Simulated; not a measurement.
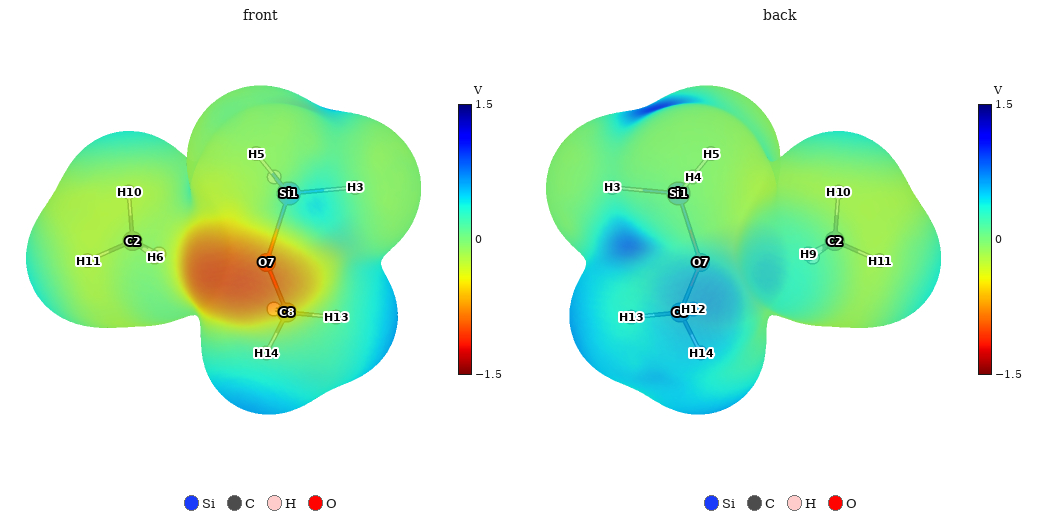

Figure. CH₆OSi···CH₄. The electrostatic potential painted on the density surface at 0.001 e/bohr³, seen from the front and from behind; the colour scale runs from red (negative) to blue (positive).

The product side of a reaction path; geometry: PBE0-D4/def2-TZVP.

Method: RKS PBE0-D4/def2-TZVPP.

```xyz
14

Si   -0.9677    1.5515    0.4369
C     0.1232   -2.2656    0.8581
H    -1.4521    2.7963   -0.2239
H    -1.8820    0.4409    0.0497
H    -0.9542    1.7212    1.9076
H     0.7161   -1.3516    0.8716
O     0.5793    1.2208   -0.0076
C     0.9353    0.9553   -1.3441
H    -0.2879   -2.4191   -0.1398
H    -0.6941   -2.1790    1.5740
H     0.7506   -3.1154    1.1259
H     0.4236    0.0639   -1.7256
H     0.6983    1.8018   -1.9994
H     2.0115    0.7792   -1.3834
```

### Where is the surface potential most negative and most positive?

The most negative region (about −1.0 V) lies over O7, the most positive (about +0.8 V) over Si1. O7 is a likely acceptor of a hydrogen bond.

The PBE0-D4/def2-TZVPP run behind this (14 atoms in its input) took 1.7 s of wall time on 8 threads of Arm Neoverse V2. Command: `dft run in.yaml --threads 8 --pin off --events-out ev --progress --plain --max-ram 19148MiB`. The host was shared, and the program was a development build.
